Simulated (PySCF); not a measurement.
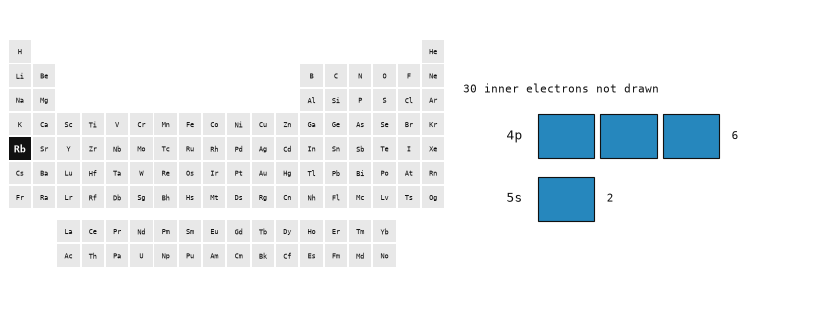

*Left, the place of rubidium in the periodic table; right, the outer shells of the nominal configuration: a box for each of the 2l + 1 orbitals, shaded by the share of the shell that is filled, with the electron count at the right.*

Rb⁻: atomic calculation

- system: Rb⁻, configuration 1s2 2s2 2p6 3s2 3p6 3d10 4s2 4p6 5s2, multiplicity 1.
- method: unrestricted PBE, aug-cc-pVQZ-X2C, spin-free X2C-1e, Gaussian nucleus (PySCF)

**Input**
```python
from pyscf import gto, scf, dft, mp, cc
import basis_set_exchange as bse
mol = gto.M(atom="Rb 0 0 0", charge=-1, spin=0, symmetry="D2h",
            basis=gto.basis.parse(bse.get_basis("aug-cc-pVQZ-X2C", elements=["Rb"], fmt="nwchem")),
            nucmod="G")
mf = dft.UKS(mol, xc="PBE").sfx2c1e()
mf.irrep_nelec = {'Ag': (7, 7), 'B1g': (1, 1), 'B2g': (1, 1), 'B3g': (1, 1), 'B1u': (3, 3), 'B2u': (3, 3), 'B3u': (3, 3)}
mf.kernel()
```

The script is an equivalent of what the driver set up; the driver started from orbitals of its own, so the log can be shorter than this script's would be, and it computed the properties (radii, ⟨L²⟩, response) afterwards. It held the occupations shell by shell, which the script's counts by irreducible representation don't always enforce.

**Output (extracts)**
```
damping factor = 0
level_shift factor = 0
DIIS = <class 'pyscf.scf.diis.CDIIS'>
diis_start_cycle = 1
diis_space = 10
diis_damp = 0
SCF conv_tol = 1e-09
SCF conv_tol_grad = None
number electrons alpha = 19  beta = 19
XC functionals = PBE
    J. P. Perdew, K. Burke, and M. Ernzerhof.,  Phys. Rev. Lett. 77, 3865 (1996)
    J. P. Perdew, K. Burke, and M. Ernzerhof.,  Phys. Rev. Lett. 78, 1396 (1997)
    J. P. Perdew, K. Burke, and M. Ernzerhof.,  Phys. Rev. Lett. 77, 3865 (1996)
    J. P. Perdew, K. Burke, and M. Ernzerhof.,  Phys. Rev. Lett. 78, 1396 (1997)
cycle= 1 E= -2980.65544822295  delta_E= -0.00482  |g|= 0.0219  |ddm|= 3.32
cycle= 2 E= -2980.65499394005  delta_E= 0.000454  |g|= 0.0203  |ddm|= 2.06
cycle= 3 E= -2980.65701751283  delta_E= -0.00202  |g|= 0.00359  |ddm|= 1.69
cycle= 4 E= -2980.65706599507  delta_E= -4.85e-05  |g|= 0.000313  |ddm|= 0.147
cycle= 5 E= -2980.65706660435  delta_E= -6.09e-07  |g|= 0.000114  |ddm|= 0.0286
cycle= 6 E= -2980.65706669273  delta_E= -8.84e-08  |g|= 1.5e-05  |ddm|= 0.0091
cycle= 7 E= -2980.65706669429  delta_E= -1.55e-09  |g|= 4.37e-07  |ddm|= 0.00106
cycle= 8 E= -2980.65706669429  delta_E= -3.64e-12  |g|= 1.96e-08  |ddm|= 2.06e-05
converged SCF energy = -2980.65706669429  <S^2> = 7.1054274e-15  2S+1 = 1
```

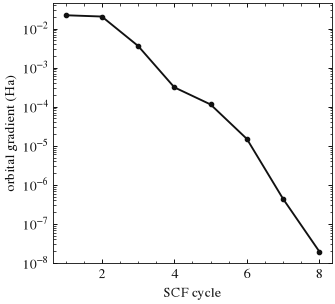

*Convergence: orbital gradient against the SCF cycle.*

The residual falls at every step. It goes from 0.022 to 2.0×10⁻⁸ in 8 steps.

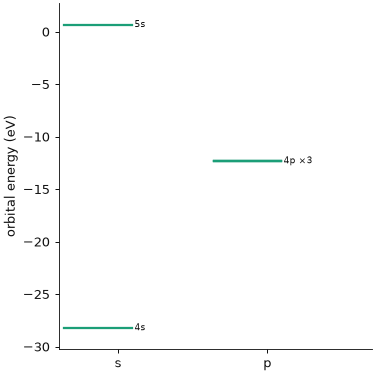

*Orbital energies of the mean field, from the top down to −28.2 eV, by angular momentum; ×n counts the orbitals under one label.*

The highest filled orbital is 5s at 0.685 eV, the lowest empty one p at 1.14 eV. A filled level above zero isn't a property of the atom (see the remarks).

**Summary**

```tsv
quantity	value
outcome	converged; a filled orbital lies above zero
total energy	−2980.6571 hartree
SCF iterations	8
hardware	1 CPU thread, shared host
CPU time	1.2 s (integrals apart)
```

**Notes**

The highest filled orbital (5s, 0.685 eV) lies above zero. That is common for anions, where the functional's self-interaction leaves the outer electrons unbound; only the finite basis holds them, so such levels depend on it.
